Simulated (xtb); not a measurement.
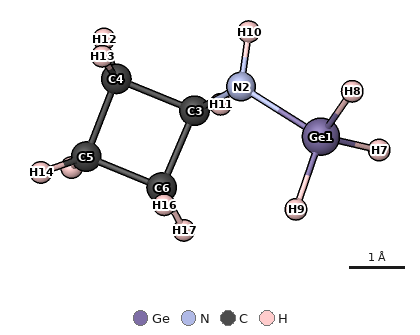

The structure as given in the input (ball-and-stick view, seen at a tilt; atoms are numbered from 1 in the order of the input). Sticks mark near contacts. Bond lengths as drawn: C–C 1.54 Å, C–H 1.09 to 1.10 Å, C–N 1.45 Å, Ge–H 1.49 to 1.51 Å, Ge–N 1.81 Å and H–N 1.01 Å.

**Frequency calculation of C$_{4}$H$_{11}$GeN (part 1 of 2)**

- system: C$_{4}$H$_{11}$GeN, SMILES [GeH3][NH]C1CCC1
- method: GFN2-xTB (xtb 6.7.1 later snapshot)

The geometry was optimised with GFN2-xTB.

### The program's output
```
* xtb version 6.7.1
   ID    Z sym.   atoms
    1   32 Ge     1
    2    7 N      2
    3    6 C      3-6
    4    1 H      7-17

           -------------------------------------------------
          |                Calculation Setup                |
           -------------------------------------------------

          program call               : xtb start.xyz --gfn 2 -I xcontrol --chrg 0 --hess
          coordinate file            : start.xyz
          omp threads                :                     1

           -------------------------------------------------
          |                 G F N 2 - x T B                 |
           -------------------------------------------------

      * Hamiltonian:
        H0-scaling (s, p, d)           1.850000    2.230000    2.230000
        zeta-weighting                 0.500000
      * Dispersion:
        s8                             2.700000
        a1                             0.520000
        a2                             5.000000
        s9                             5.000000
      * Repulsion:
        kExp                           1.500000    1.000000
        rExp                           1.000000
      * Coulomb:
        alpha                          2.000000
        third order                    shell-resolved
        anisotropic                    true
        a3                             3.000000
        a5                             4.000000
        cn-shift                       1.200000
        cn-exp                         4.000000
        max-rad                        5.000000

          ...................................................
          :                      SETUP                      :
          :.................................................:
          :  # basis functions                  41          :
          :  # atomic orbitals                  40          :
          :  # shells                           24          :
          :  # electrons                        36          :
          :  max. iterations                   250          :
          :  Hamiltonian                  GFN2-xTB          :
          :  restarted?                      false          :
          :  GBSA solvation                  false          :
          :  PC potential                    false          :
          :  electronic temp.          300.0000000     K    :
          :  accuracy                    1.0000000          :
          :  -> integral cutoff          0.2500000E+02      :
          :  -> integral neglect         0.1000000E-07      :
          :  -> SCF convergence          0.1000000E-05 Eh   :
          :  -> wf. convergence          0.1000000E-03 e    :
          :  Broyden damping             0.4000000          :
          :  net charge                          0          :
          :  unpaired electrons                  0          :
          ...................................................

 iter      E             dE          RMSdq      gap      omega  full diag
   1    -19.0818079 -0.190818E+02  0.474E+00    5.14       0.0  T
   2    -19.1337878 -0.519800E-01  0.550E+00    8.17       1.0  T
   3    -19.2255625 -0.917747E-01  0.278E+00    7.11       1.0  T
   4    -19.2189406  0.662193E-02  0.149E+00    7.20       1.0  T
   5    -19.2295929 -0.106523E-01  0.185E-01    6.75       1.0  T
   6    -19.2296272 -0.343589E-04  0.625E-02    6.79       1.0  T
   7    -19.2296308 -0.359822E-05  0.132E-02    6.79       1.8  T
   8    -19.2296319 -0.104318E-05  0.474E-03    6.79       5.1  T
   9    -19.2296319 -0.693699E-07  0.180E-03    6.79      13.4  T
  10    -19.2296319 -0.578156E-08  0.682E-04    6.79      35.6  T
  11    -19.2296319 -0.520473E-09  0.288E-04    6.79      84.3  T

   *** convergence criteria satisfied after 11 iterations ***

         #    Occupation            Energy/Eh            Energy/eV
      -------------------------------------------------------------
         1        2.0000           -0.6474419             -17.6178
       ...           ...                  ...                  ...
        12        2.0000           -0.4504719             -12.2580
        13        2.0000           -0.4432019             -12.0601
        14        2.0000           -0.4332419             -11.7891
        15        2.0000           -0.4264245             -11.6036
        16        2.0000           -0.4238135             -11.5326
        17        2.0000           -0.4143693             -11.2756
        18        2.0000           -0.3651635              -9.9366 (HOMO)
        19                         -0.1155586              -3.1445 (LUMO)
        20                         -0.0982208              -2.6727
        21                         -0.0856807              -2.3315
        22                         -0.0115570              -0.3145
        23                          0.0275124               0.7486
       ...                                ...                  ...
        40                          1.1156168              30.3575
      -------------------------------------------------------------
                  HL-Gap            0.2496049 Eh            6.7921 eV
             Fermi-level           -0.2403610 Eh           -6.5406 eV

 SCC (total)                   0 d,  0 h,  0 min,  0.007 sec
 SCC setup                      ...        0 min,  0.000 sec (  1.021%)
 Dispersion                     ...        0 min,  0.000 sec (  0.917%)
 classical contributions        ...        0 min,  0.000 sec (  0.167%)
 integral evaluation            ...        0 min,  0.001 sec ( 13.206%)
 iterations                     ...        0 min,  0.004 sec ( 54.056%)
 molecular gradient             ...        0 min,  0.002 sec ( 29.285%)
 printout                       ...        0 min,  0.000 sec (  1.210%)

         :::::::::::::::::::::::::::::::::::::::::::::::::::::
         ::                     SUMMARY                     ::
         :::::::::::::::::::::::::::::::::::::::::::::::::::::
         :: total energy             -19.003059829939 Eh    ::
         :: gradient norm              0.000045390539 Eh/a0 ::
         :: HOMO-LUMO gap              6.792093899106 eV    ::
         ::.................................................::
         :: SCC energy               -19.229609945114 Eh    ::
         :: -> isotropic ES            0.008135580100 Eh    ::
         :: -> anisotropic ES          0.004007431086 Eh    ::
         :: -> anisotropic XC          0.011360206987 Eh    ::
         :: -> dispersion             -0.011068590299 Eh    ::
         :: repulsion energy           0.226550115175 Eh    ::
         :: add. restraining           0.000000000000 Eh    ::
         :: total charge               0.000000000000 e     ::
         :::::::::::::::::::::::::::::::::::::::::::::::::::::

           -------------------------------------------------
          |                Numerical Hessian                |
           -------------------------------------------------
step length          :   0.00020
SCC accuracy         :   0.30000
Hessian scale factor :   1.00000
frozen atoms in %    :   0.00000    0
RMS gradient         :   0.00005
estimated CPU  time      0.01 min

writing file <hessian>, containing the non-mass-weighted Hessian matrix in atomic units (Eₕ/Bohr²).

 projected vibrational frequencies (cm⁻¹)
eigval :       -0.00    -0.00     0.00     0.00     0.00     0.00
eigval :       63.42    99.75   130.84   143.95   302.70   408.11
eigval :      512.27   534.31   563.88   665.15   694.88   777.54
eigval :      812.89   820.34   824.77   860.75   934.05   986.42
eigval :     1030.07  1040.31  1061.18  1115.58  1173.07  1182.85
eigval :     1194.39  1228.12  1241.45  1249.47  1254.35  1292.92
eigval :     1335.86  1459.47  1466.98  1489.19  1916.22  2038.18
eigval :     2092.98  2837.59  2994.58  3000.47  3004.19  3011.91
eigval :     3014.50  3023.43  3357.72
           -------------------------------------------------
          |                Property Printout                |
           -------------------------------------------------

    * Orbital Energies and Occupations

         #    Occupation            Energy/Eh            Energy/eV
      -------------------------------------------------------------
         1        2.0000           -0.6474424             -17.6178
       ...           ...                  ...                  ...
         6        2.0000           -0.5464813             -14.8705
         7        2.0000           -0.5317786             -14.4704
         8        2.0000           -0.5188000             -14.1173
         9        2.0000           -0.4957194             -13.4892
        10        2.0000           -0.4818745             -13.1125
        11        2.0000           -0.4681341             -12.7386
        12        2.0000           -0.4504725             -12.2580
        13        2.0000           -0.4432016             -12.0601
        14        2.0000           -0.4332410             -11.7891
        15        2.0000           -0.4264249             -11.6036
        16        2.0000           -0.4238138             -11.5326
        17        2.0000           -0.4143696             -11.2756
        18        2.0000           -0.3651641              -9.9366 (HOMO)
        19                         -0.1155583              -3.1445 (LUMO)
        20                         -0.0982203              -2.6727
        21                         -0.0856803              -2.3315
        22                         -0.0115569              -0.3145
        23                          0.0275124               0.7487
        24                          0.0338836               0.9220
        25                          0.0472259               1.2851
        26                          0.0535023               1.4559
        27                          0.0776245               2.1123
        28                          0.1163998               3.1674
        29                          0.1519884               4.1358
       ...                                ...                  ...
        40                          1.1156174              30.3575
      -------------------------------------------------------------
                  HL-Gap            0.2496058 Eh            6.7921 eV
             Fermi-level           -0.2403612 Eh           -6.5406 eV

     #   Z          covCN         q      C6AA      α(0)
     1  32          3.681     0.140   169.083    23.351
     2   7          2.602    -0.289    27.462     7.783
     3   6          4.009     0.060    19.507     6.274
     4   6          3.996    -0.070    21.757     6.627
     5   6          3.996    -0.058    21.537     6.593
     6   6          3.997    -0.065    21.674     6.614
     7   1          0.936    -0.034     3.708     3.011
     8   1          0.940    -0.029     3.603     2.968
     9   1          0.939    -0.022     3.475     2.914
    10   1          0.861     0.149     1.409     1.859
    11   1          0.923     0.004     2.992     2.705
    12   1          0.925     0.026     2.649     2.545
    13   1          0.925     0.044     2.394     2.420
    14   1          0.925     0.033     2.542     2.493
    15   1          0.925     0.034     2.532     2.489
    16   1          0.925     0.049     2.326     2.385
    17   1          0.925     0.028     2.615     2.529

 Mol. C6AA /au·bohr⁶  :       2969.339049
 Mol. C8AA /au·bohr⁸  :      95792.463242
 Mol. α(0) /au        :         85.559246

Wiberg/Mayer (AO) data.
largest (>0.10) Wiberg bond orders for each atom

 ---------------------------------------------------------------------------
     #   Z sym  total        # sym  WBO       # sym  WBO       # sym  WBO
```

Run time: the xtb run behind this (17 atoms in its input) took 0.43 s (wall time) on one thread of Arm Neoverse V2. Command: `xtb start.xyz --gfn 2 -I xcontrol --chrg 0 --hess > start.out 2> xtb.err`. The host was shared with other jobs.
